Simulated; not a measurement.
# GeH5N: rigid scan of one bond length, by script

How does the energy of GeH5N change as one bond is stretched? A script is to give a rigid scan of one bond length; the system is GeH5N. SMILES: [NH2][GeH3].

All numbers are computed with an electronic-structure code, driven from Python. Level of theory: Hartree-Fock/def2-SVP.

## (1) The system

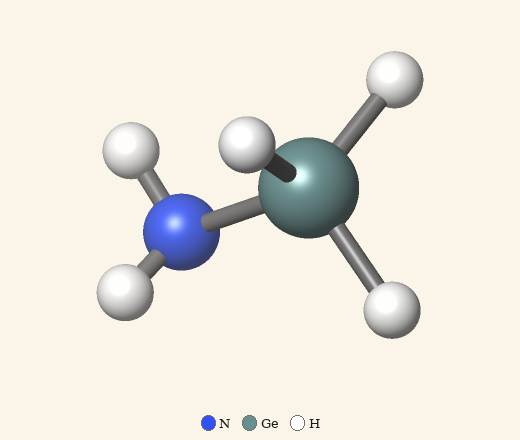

The structure that the script starts from, seen from a chosen angle (nitrogen blue, germanium teal, hydrogen white).

No structure file is read: the coordinates are typed or built in the script.

## (2) The script

geh5n_scan.py reads:

```python
'''Stretching a bond of GeH5N, the rest held rigid.'''

import logging
import sys

import dft as az
import numpy as np

logging.basicConfig(stream=sys.stdout, format='[%(levelname)s] %(message)s')
log = logging.getLogger('run')
log.setLevel(logging.INFO)

geometry_ang = [
    ('N', [-0.0718, -1.2491, -0.126]),
    ('Ge', [0.1555, 0.636, -0.1481]),
    ('H', [0.3121, -1.5721, 0.7073]),
    ('H', [-1.0723, -1.3406, -0.0151]),
    ('H', [-0.5725, 1.2586, -1.3778]),
    ('H', [-0.3943, 1.2671, 1.1636]),
    ('H', [1.7047, 0.9322, -0.2496]),
]
system = az.Crystal.molecule()
for symbol, xyz in geometry_ang:
    system = system.atom(symbol, xyz)

symbols = [site.symbol for site in system.cartesian_sites]
start = np.array([site.position_ang for site in system.cartesian_sites])
axis = (start[6] - start[1]) / np.linalg.norm(start[6] - start[1])
moving = [6]
lengths, energies = [1.391, 1.454, 1.517, 1.581, 1.644, 1.707, 1.77, 1.865], []
for length in lengths:
    xyz = start.copy()
    xyz[moving] += (length - np.linalg.norm(start[6] - start[1])) * axis
    point = az.Crystal.molecule()
    for symbol, place in zip(symbols, xyz):
        point = point.atom(symbol, place.tolist())
    model = point.calculation()
    model = model.basis(gaussian='def2-SVP')
    model = model.functional('HF')
    report = model.run(threads=1, backend='cpu').report
    energies.append(report['free_energy_ev'])
    log.info(f'r = {length:6.3f} A  E = {energies[-1]:.5f} eV  <S^2> = {abs(report["mean_field"]["state"]["spin_squared"]):.3f}')

# quartic fit about the minimum
fit = np.polynomial.Polynomial.fit(lengths, np.array(energies) - min(energies), 4).convert()
roots = [r.real for r in fit.deriv().roots() if abs(r.imag) < 1e-9 and fit.deriv(2)(r.real) > 0]
r_e = min(roots, key=lambda r: abs(r - lengths[int(np.argmin(energies))]))
log.info(f'minimum of the fit at {r_e:.4f} A, force constant {fit.deriv(2)(r_e):.2f} eV/A^2')
```

## (3) What the engine is handed

The engine receives this input (first run):

```yaml
crystal:
  periodic: [false, false, false]
  atoms:
    - { symbol: "N", position_ang: [-0.0718, -1.2491, -0.126] }
    - { symbol: Ge, position_ang: [0.1555, 0.636, -0.1481] }
    - { symbol: H, position_ang: [0.3121, -1.5721, 0.7073] }
    - { symbol: H, position_ang: [-1.0723, -1.3406, -0.0151] }
    - { symbol: H, position_ang: [-0.5725, 1.2586, -1.3778] }
    - { symbol: H, position_ang: [-0.3943, 1.2671, 1.1636] }
    - { symbol: H, position_ang: [1.5189317958854707, 0.8966819635562073, -0.23742889703225875] }
basis:
  gaussian:
    orbitals: def2-SVP
hamiltonian:
  xc: hf
```

## (4) Running it

Command:

```
$ python geh5n_scan.py
```

What it wrote:

```text
[INFO] r =  1.391 A  E = -58025.62958 eV  <S^2> = 0.000
[INFO] r =  1.454 A  E = -58025.79484 eV  <S^2> = 0.000
[INFO] r =  1.517 A  E = -58025.85696 eV  <S^2> = 0.000
[INFO] r =  1.581 A  E = -58025.83899 eV  <S^2> = 0.000
[INFO] r =  1.644 A  E = -58025.76037 eV  <S^2> = 0.000
[INFO] r =  1.707 A  E = -58025.63602 eV  <S^2> = 0.000
[INFO] r =  1.770 A  E = -58025.47741 eV  <S^2> = 0.000
[INFO] r =  1.865 A  E = -58025.19292 eV  <S^2> = 0.000
[INFO] minimum of the fit at 1.5328 A, force constant 18.77 eV/A^2
```

Wall time 5.1 s (1 thread of Arm Neoverse V1, shared host); peak memory 0.18 GiB.

## (5) What changed from run to run

The engine's inputs for some of the other runs:

Run 5, against run 1:

```diff
@@ -10 +10 @@
-    - { symbol: H, position_ang: [1.5189317958854707, 0.8966819635562073, -0.23742889703225875] }
+    - { symbol: H, position_ang: [1.766917593411728, 0.9440957211260999, -0.253676352782914] }
```

Run 7, against run 1:

```diff
@@ -10 +10 @@
-    - { symbol: H, position_ang: [1.5189317958854707, 0.8966819635562073, -0.23742889703225875] }
+    - { symbol: H, position_ang: [1.8904204016659116, 0.9677088968328447, -0.2617679710618965] }
```

Run 8, against run 1:

```diff
@@ -10 +10 @@
-    - { symbol: H, position_ang: [1.5189317958854707, 0.8966819635562073, -0.23742889703225875] }
+    - { symbol: H, position_ang: [1.9835375983654944, 0.9855124816911047, -0.26786879436747846] }
```

## (6) The runs side by side

The 8 runs, in the order started:

```tsv
run	distance (Å)	energy from run 3 (eV)	SCF cycles	CPU time (s)
1	1.39	0.2274	10	0.56
2	1.45	0.0621	11	0.56
3	1.52	0.0000	11	0.56
4	1.58	0.0180	11	0.56
5	1.64	0.0966	11	0.56
6	1.71	0.2209	11	0.56
7	1.77	0.3795	11	0.56
8	1.86	0.6640	11	0.56
```

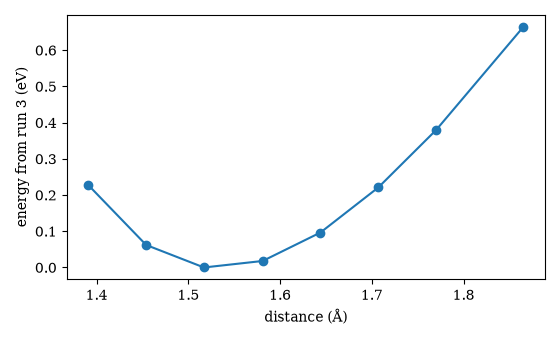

Energy against distance; lines join the points.

## (7) What came out

| quantity | value |
| --- | --- |
| bond length at the fit's minimum | 1.5328 Å |
| runs compared | 8 |
| range of energy | 0.664 eV |
| lowest point, distance (Å) | 1.52 |

In words: The curve has its lowest point inside the range, at 1.52. The ends stand 0.227 and 0.664 eV above it. The distance scanned is the script's pair 1, 6. Notes:
- The rest of the molecule is held rigid at a force-field or estimated start geometry, and the basis set is modest; single-reference methods fail as a bond breaks.
- The orbitals are restricted, so S² is zero by construction.
